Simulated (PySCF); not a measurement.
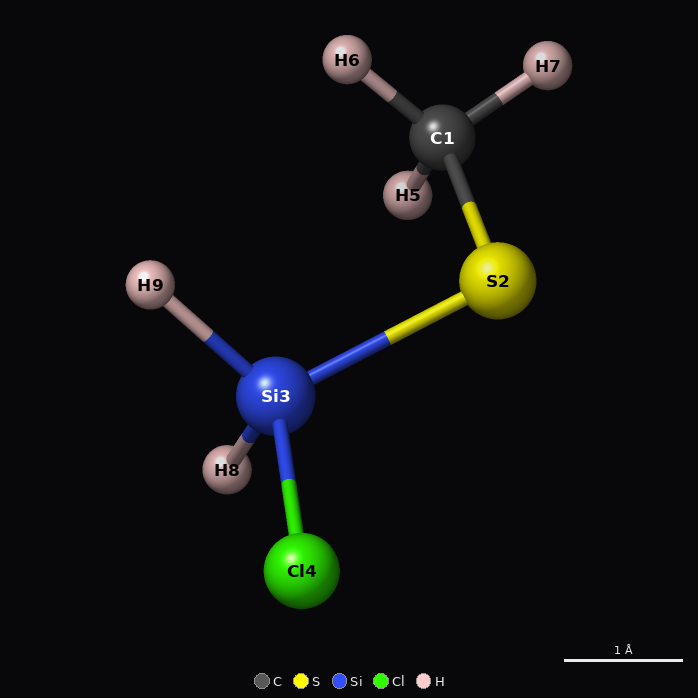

The view is orthographic, and the bar gives the scale. The computed structure is the end point of a PBE0-D3(BJ)/def2-SVP optimisation. No frequency run is at hand to confirm it as a minimum.

Reconstruct the coordinates (Å) as seen: x to the right, y up, z towards the viewer, origin at the mean of the atomic positions.

```xyz
9
CH5ClSSi
C    0.74   1.15  -0.76
S    1.21  -0.06   0.51
Si  -0.67  -1.04   0.69
Cl  -0.45  -2.52   2.10
H    0.44   0.66  -1.70
H   -0.07   1.81  -0.42
H    1.63   1.76  -0.95
H   -1.09  -1.67  -0.60
H   -1.74  -0.10   1.14
```

Timing: the PBE0-D3(BJ)/def2-SVP geometry optimisation behind this (9 atoms in its input) needed 12 s (wall time) on one thread of Arm Neoverse V1, with a peak memory of 0.38 GiB. The host was shared with other jobs, which can slow a run.
